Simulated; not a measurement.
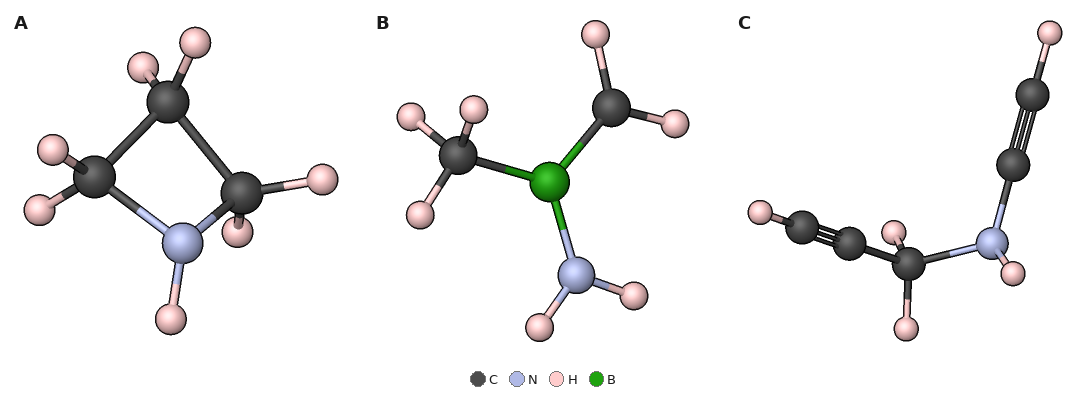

Simulated data, not a measurement (program: the program).

Which panel belongs to which SMILES?
(1) C#CCNC#C
(2) [CH2]B(C)N
(3) C1CNC1

Answer. A is (3), B is (2), C is (1).

Time and hardware: 3 timed runs behind this (inputs of 11 atoms) needed 17 to 25 s of wall time each, on 4 threads of Arm Neoverse V1. The hosts were shared with other jobs. The program was a development build.
